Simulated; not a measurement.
# Random alloy of the fcc Cu-Al line, x = 0.25 (128 atoms): geometry optimisation, part 2 of 3

Aim: bring random alloy of the fcc Cu-Al line, x = 0.25 (128 atoms) to a nearby minimum of the energy and see what moves.

Kohn-Sham DFT, PBE, PAW (set soft_2), plane waves.

The cell: 96 Cu and 32 Al. The host structure and its lattice constant were typed by rule, without a check against the phase diagram.

So far. Step 3 (Cell and atoms relaxed): The relaxation changed the energy by -22.5 meV/atom, and atoms moved by 0.087 Å r.m.s., 0.2 Å at most.

## Step 5: Single point at the relaxed geometry

One more single point at the end of the walk gives the fuller output and checks the residual forces.

input.yaml reads:

```yaml
crystal:
  lattice:
    - [-7.3905, 7.39301, 7.35667]
    - [7.40281, -7.40404, 7.38001]
    - [7.41985, 7.43339, -7.3677]
  atoms:
    - { symbol: Cu, position: [0.49666, 0.00094, 0.99923] }
    - { symbol: Cu, position: [0.75437, 0.12539, 0.12471] }
    - { symbol: Cu, position: [0.62621, 0.25203, 0.12626] }
    - { symbol: Al, position: [0.63473, 0.13118, 0.2457] }
    - { symbol: Al, position: [0.74292, 0.2364, 0.99274] }
    - { symbol: Cu, position: [0.9944, 0.36833, 0.11909] }
    - { symbol: Al, position: [0.87902, 0.49596, 0.11821] }
    - { symbol: Cu, position: [0.87378, 0.3742, 0.24638] }
    - { symbol: Cu, position: [0.75365, 0.00232, 0.25548] }
    - { symbol: Cu, position: [0.99857, 0.12937, 0.37492] }
    - { symbol: Cu, position: [0.87898, 0.25369, 0.37574] }
    - { symbol: Cu, position: [0.87447, 0.12806, 0.50356] }
    - { symbol: Al, position: [0.99958, 0.99814, 0.99973] }
    - { symbol: Cu, position: [0.24783, 0.12826, 0.12536] }
    - { symbol: Cu, position: [0.12215, 0.24799, 0.12229] }
    - { symbol: Cu, position: [0.12464, 0.1288, 0.24854] }
    - { symbol: Cu, position: [0.25299, 0.25295, 0.00027] }
    - { symbol: Al, position: [0.50274, 0.37338, 0.1355] }
    - { symbol: Al, position: [0.37645, 0.50577, 0.11975] }
    - { symbol: Cu, position: [0.37216, 0.37581, 0.24825] }
    - { symbol: Cu, position: [0.50492, 0.49896, 0.00221] }
    - { symbol: Cu, position: [0.75323, 0.62299, 0.12885] }
    - { symbol: Cu, position: [0.62828, 0.75046, 0.12871] }
    - { symbol: Cu, position: [0.62557, 0.62368, 0.25202] }
    - { symbol: Al, position: [0.75401, 0.74365, 0.00407] }
    - { symbol: Cu, position: [0.00193, 0.87486, 0.12476] }
    - { symbol: Cu, position: [0.87554, 0.99868, 0.12767] }
    - { symbol: Cu, position: [0.87622, 0.8755, 0.25244] }
    - { symbol: Cu, position: [0.25011, 0.00324, 0.2514] }
    - { symbol: Al, position: [0.49665, 0.13377, 0.38686] }
    - { symbol: Cu, position: [0.37346, 0.25446, 0.37658] }
    - { symbol: Cu, position: [0.3728, 0.12548, 0.50263] }
    [... 90 atom lines left out ...]
    - { symbol: Cu, position: [0.61883, 0.98926, 0.8691] }
    - { symbol: Al, position: [0.62663, 0.88198, 0.01251] }
    - { symbol: Al, position: [0.98591, 0.74706, 0.75031] }
    - { symbol: Al, position: [0.24735, 0.88285, 0.87519] }
    - { symbol: Cu, position: [0.12112, 3.0e-05, 0.87213] }
    - { symbol: Cu, position: [0.12581, 0.87437, 0.00042] }
kpoints:
  mp_grid: { grid: [2, 2, 2] }
hamiltonian:
  xc: pbe
scf:
  occupations: { method: fermi_dirac, width: 0.1 }
output:
  forces: true
  stress: true
  populations: true
  dos:
    method: { smearing: { sigma: 0.08 } }
    de: 0.05
    projected: { site_lists: { Al: [Al], Cu: [Cu] } }
  eigenvalues: true
  write_density: true
  write_potential: true
  volumetric_format: npy
```

Command:

```sh
$ dft run input.yaml --threads 6 --pin off --max-ram 102400MiB --backend cuda --events-out ev --progress --plain --runs-dir out
```

Numbers of over 12 decimals in the logs are rounded to 6 here.

The program printed:

```text
[...]
GPU FFT provider: cuFFT
GPU libraries: cuBLAS 13.8.2, cuFFT 12.4.0, cuSOLVER 12.3.4
Crystal: 128 atoms, lattice volume = 1619.307 Å³
Basis set: ecut = 420 eV, 31599 PW (Γ), exchange–correlation on 180×180×180 points (8 copies of the dense FFT grid, shifted against one another)
Bands: 1152, of which v1, the nominal top of the filled ones, is band 960 counted from 1 (959 counted from 0)
Symmetry: 1 space group operations
[...]
k-points: 8
[...]
GPU buffer pool allocated for 729000 grid points (all kernels)
[...]
SCF iter   1: F=—  HF=-653233.666981 eV  |F-HF|=—  |Δ(HF+E_count)|=         —  Δρ=3.49e-3  dr2=2.08e-1  ethr=1.77e-3  ⟨swp⟩=5.0  Hψ=32751  notcnv=0  defer=466
[...]
SCF iter  11: F=-653233.663227 eV  HF=-653233.663227 eV  |F-HF|=8.61e-9  |Δ(HF+E_count)|=   2.93e-8  Δρ=5.67e-7  dr2=9.00e-9  ethr=5.21e-12  ⟨swp⟩=9.0  Hψ=79521  notcnv=0
SCF 1 converged in 11 iterations: F = -653233.663227 eV  dr2 = 9.00e-9
[...]
SCF converged after 11 iterations
Free energy (F): -653233.663227 eV
[...]
Internal energy: -653232.435504 eV  (E = F + TS)
E sigma→0 (E₀):  -653233.049366 eV
Entropy (-TS):   -1.227723 eV (-9.592 meV/atom)
Fermi energy:    14.539626 eV
[...]
--- Forces (eV/Å), atoms counted from 1 ---
  atom   1  Cu     0.01424131    -0.01086110    -0.00768080
  atom   2  Cu    -0.00104431     0.00423326    -0.00169462
  atom   3  Cu    -0.01429429     0.00537196    -0.01631332
  atom   4  Al    -0.00186915    -0.02136015    -0.01097178
  atom   5  Al     0.00259153     0.00384758     0.02547335
  atom   6  Cu     0.00857698    -0.01658942     0.01593388
  atom   7  Al    -0.00268705     0.00382405    -0.01923648
  atom   8  Cu     0.00136688     0.00963692     0.01506341
  atom   9  Cu     0.01576127    -0.00053986    -0.00329745
  atom  10  Cu    -0.00565320     0.01369240     0.01546498
  atom  11  Cu     0.00800913    -0.00339583    -0.00000694
  atom  12  Cu     0.00653382    -0.01319721    -0.01483386
  atom  13  Al     0.00579432     0.00505269     0.00232477
  atom  14  Cu    -0.00795619    -0.01617971     0.00403452
[...]
atom 127  Cu     0.00247517    -0.00922784     0.00352105
  atom 128  Cu    -0.01106002    -0.00066121     0.00102239
  max |Σ_I F_I| component: 2.24e-5 eV/Å
--- Stress (GPa, compression-positive) ---
        0.030829      -0.001436       0.000363
       -0.001436       0.041744      -0.003604
        0.000363      -0.003604       0.012475
  P = ⅓ Tr σ = 0.0283 GPa (0.283 kbar)
--- Band table (eV; the first three rows and the last of 8) ---
[...]
--- Löwdin populations: 128 sites ---
  site symbol       q [e]
     0     Cu     18.4743
     1     Cu     18.5602
     2     Cu     18.5138
[...]
127     Cu     18.4946
  spilling = 0.007482 (of n_electrons = 1920.000000)
```

It took 19 s on 1 × NVIDIA H100 80GB HBM3 with 6 threads of AMD EPYC 7R13 (Zen 3), shared host; peak memory 4.9 GiB; 52 s of CPU time.

That memory is the host's; the program planned up to 37.2 GiB on the GPU.

Read from the output:

| Item | Value |
| --- | --- |
| free energy | -653233.6632 eV |
| free energy per atom | -5103.3880 eV/atom |
| SCF cycles | 11 |
| pressure | 0.02835 GPa |
| r.m.s. force component | 0.01114 eV/Å |
| longest force | 0.03984 eV/Å |
| Fermi energy | 14.54 eV |
| levels partly filled by over 2 per cent | 115 |
| spilling of the projection | 0.007482 |

Density of states as counts of states in windows of 1 eV (from the Fermi level), total and the larger projections:

| from (eV) | to (eV) | total | Cu d | Cu s | Al p |
| --- | --- | --- | --- | --- | --- |
| -10 | -9 | 9.9 | 0.1 | 4.8 | 1.6 |
| -9 | -8 | 16.4 | 0.6 | 6.8 | 4.2 |
| -8 | -7 | 19.9 | 1.7 | 7.5 | 5.8 |
| -7 | -6 | 30.0 | 5.6 | 10.1 | 9.0 |
| -6 | -5 | 53.6 | 24.8 | 12.8 | 11.2 |
| -5 | -4 | 191.2 | 164.3 | 12.2 | 11.3 |
| -4 | -3 | 352.2 | 331.4 | 4.9 | 11.1 |
| -3 | -2 | 351.2 | 335.1 | 4.9 | 6.9 |
| -2 | -1 | 80.9 | 58.8 | 6.8 | 10.1 |
| -1 | 0 | 42.6 | 14.4 | 8.1 | 12.7 |
| 0 | 1 | 34.3 | 6.4 | 7.5 | 11.0 |
| 1 | 2 | 36.5 | 4.8 | 9.5 | 10.0 |
| 2 | 3 | 37.1 | 3.4 | 11.2 | 9.2 |
| 3 | 4 | 39.8 | 2.4 | 10.0 | 9.7 |
| 4 | 5 | 36.6 | 1.6 | 10.4 | 7.3 |

Between -26 and -10 eV lie 3 more states.

The stored curve holds about 1151 of the 1920 electrons; the rest, give or take the few that broadening carries across the Fermi level, lie in deeper levels below its range.

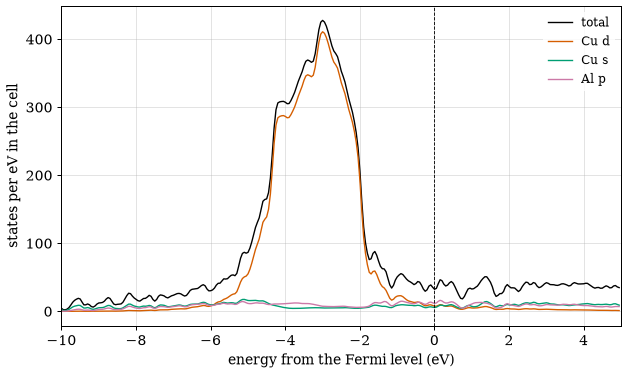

Total and projected density of states, with the broadening of the input.

The levels nearest the highest filled one (over half full), pooled over k-points and spins:

| level less the highest filled one (eV) | occupation |
| --- | --- |
| -0.0224 | 1.12 |
| -0.0204 | 1.11 |
| -0.0129 | 1.08 |
| -0.0099 | 1.06 |
| -0.009 | 1.06 |
| 0 | 1.01 |
| 0.0146 | 0.941 |
| 0.017 | 0.929 |
| 0.02 | 0.914 |
| 0.0209 | 0.91 |
| 0.03 | 0.865 |
| 0.0447 | 0.793 |

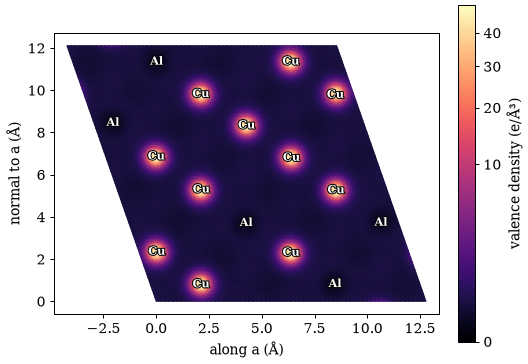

Valence density in the ac plane at fractional y = 0.000, with atoms of Cu and Al within 0.2 Å of it. It is the smooth field of the valence electrons, not physical close to the nuclei. The map starts off the cell's origin, so that atoms lie inside it. The colour scale is stretched toward low values.

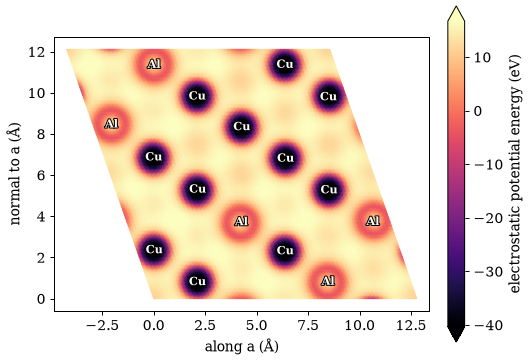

Electrostatic potential energy in the ac plane at fractional y = 0.000, with atoms of Cu and Al within 0.2 Å of it. With pseudopotentials it is smooth inside the atoms' cores, unlike the true potential. The map starts off the cell's origin, so that atoms lie inside it.

Within 0.4 eV of the Fermi level the largest share is Al p (40 % of the projected weight).

A closer look about Cu47, picked at random: 13 atoms, nearest first, numbered in the order of the input, with positions taken from that point.

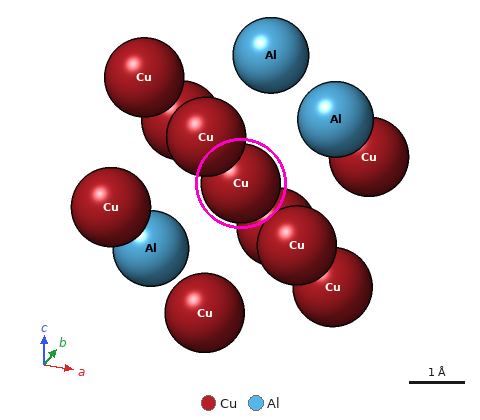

The atoms of the table, within 2.7 Å (arrows a, b, c point along x, y, z); some may hide others; the central atom is ringed.

| atom | x | y | z | distance (Å) | bonds |
| --- | --- | --- | --- | --- | --- |
| Cu47 | 0.00 | 0.00 | 0.00 | 0.00 | 12 |
| Al45 | -1.81 | 0.07 | -1.72 | 2.50 | 12 |
| Al108 | -0.10 | 1.78 | 1.80 | 2.53 | 12 |
| Al125 | 1.90 | -0.04 | 1.71 | 2.55 | 12 |
| Cu36 | -0.01 | -1.81 | -1.83 | 2.57 | 12 |
| Cu97 | 1.79 | 0.08 | -1.86 | 2.58 | 12 |
| Cu40 | 0.03 | -1.83 | 1.84 | 2.59 | 12 |
| Cu34 | -1.87 | -1.81 | 0.02 | 2.60 | 12 |
| Cu82 | 1.84 | -1.85 | -0.06 | 2.61 | 12 |
| Cu98 | 1.80 | 1.90 | -0.01 | 2.62 | 12 |
| Cu105 | -1.91 | -0.03 | 1.86 | 2.66 | 12 |
| Cu48 | -0.05 | 1.93 | -1.84 | 2.67 | 12 |
| Cu46 | -1.93 | 1.89 | 0.05 | 2.70 | 12 |

The column of bonds counts only the pairs Cu-Cu within 3.18 Å, Cu-Al within 3.18 Å, Al-Al within 3.18 Å; other neighbours, such as metal atoms beside each other in a compound, aren't counted, and periodic images can show an atom twice.

## Step 6: K-mesh 3×3×3

A denser mesh tests the sampling of the Brillouin zone.

input.yaml: that of step 5 with these lines changed.

```diff
@@ -8,3 +8,3 @@
 kpoints:
-  mp_grid: { grid: [2, 2, 2] }
+  mp_grid: { grid: [3, 3, 3] }
 hamiltonian:
@@ -22,4 +22 @@
   eigenvalues: true
-  write_density: true
-  write_potential: true
-  volumetric_format: npy
```

The program printed:

```text
[...]
GPU FFT provider: cuFFT
GPU libraries: cuBLAS 13.8.2, cuFFT 12.4.0, cuSOLVER 12.3.4
Crystal: 128 atoms, lattice volume = 1619.307 Å³
Basis set: ecut = 420 eV, 31599 PW (Γ), exchange–correlation on 180×180×180 points (8 copies of the dense FFT grid, shifted against one another)
Bands: 1152, of which v1, the nominal top of the filled ones, is band 960 counted from 1 (959 counted from 0)
Symmetry: 1 space group operations
[...]
k-points: 14 of 27 (time reversal used)
[...]
GPU buffer pool allocated for 729000 grid points (all kernels)
[...]
SCF iter   1: F=—  HF=-653233.736434 eV  |F-HF|=—  |Δ(HF+E_count)|=         —  Δρ=3.45e-3  dr2=2.01e-1  ethr=1.77e-3  ⟨swp⟩=5.1  Hψ=56994  notcnv=0  defer=1124
[...]
SCF iter  10: F=—  HF=-653233.734998 eV  |F-HF|=—  |Δ(HF+E_count)|=   4.42e-9  Δρ=3.38e-6  dr2=1.28e-7  ethr=5.21e-12  ⟨swp⟩=8.5  Hψ=67459  notcnv=0
SCF iter  11: F=-653233.734998 eV  HF=-653233.734998 eV  |F-HF|=6.64e-9  |Δ(HF+E_count)|=   1.42e-7  Δρ=5.53e-7  dr2=7.97e-9  ethr=5.21e-12  ⟨swp⟩=3.0  Hψ=41775  notcnv=0
SCF 1 converged in 11 iterations: F = -653233.734998 eV  dr2 = 7.97e-9
[...]
SCF converged after 11 iterations
Free energy (F): -653233.734998 eV
[...]
Internal energy: -653232.492211 eV  (E = F + TS)
E sigma→0 (E₀):  -653233.113604 eV
Entropy (-TS):   -1.242787 eV (-9.709 meV/atom)
Fermi energy:    14.520559 eV
[...]
Σ components = -653233.734998   (vs F -653233.734998, Δ=0.00e0)
--- Forces (eV/Å), atoms counted from 1 ---
  atom   1  Cu     0.01844212    -0.00574535    -0.00354848
  atom   2  Cu    -0.00308491     0.01088233    -0.00550371
  atom   3  Cu    -0.00402292     0.00738183    -0.01090968
  atom   4  Al    -0.01711384    -0.03454265    -0.01517257
[...]
atom 128  Cu    -0.00173128     0.00878141     0.00014452
  max |Σ_I F_I| component: 1.91e-5 eV/Å
--- Stress (GPa, compression-positive) ---
        0.140463      -0.033530       0.047453
       -0.033530       0.065384       0.022958
        0.047453       0.022958      -0.016721
  P = ⅓ Tr σ = 0.0630 GPa (0.630 kbar)
--- Band table (eV; the first three rows and the last of 14) ---
[...]
--- Löwdin populations: 128 sites ---
  site symbol       q [e]
     0     Cu     18.4773
     1     Cu     18.5629
     2     Cu     18.5152
[...]
127     Cu     18.4957
  spilling = 0.007459 (of n_electrons = 1920.000000)
```

Elapsed: 40 s, on 1 × NVIDIA H100 80GB HBM3 with 6 threads; peak memory 5.1 GiB.

That memory is the host's; the program planned up to 62.1 GiB on the GPU.

Geometry and reference: those of the single point at the relaxed geometry.

Forces differ from those of the single point at the relaxed geometry by 7.4 meV/Å r.m.s.; the energy by -0.56 meV/atom and the pressure by +0.035 GPa. It took 40 s and 11 cycles; the reference's time can't be set against it, since the two runs asked for unlike analyses.

(Continued in part 3 of 3.)

[Logs are printed without paths, hosts, clocks, repeated set-up lines and the standing remarks that a program may print on its own settings, such as how far it seeks lower states.]

[Hosts, paths, dates, database ids (printed as entryN), source tags and the programs' standing remarks are cut or masked in the printed files.]
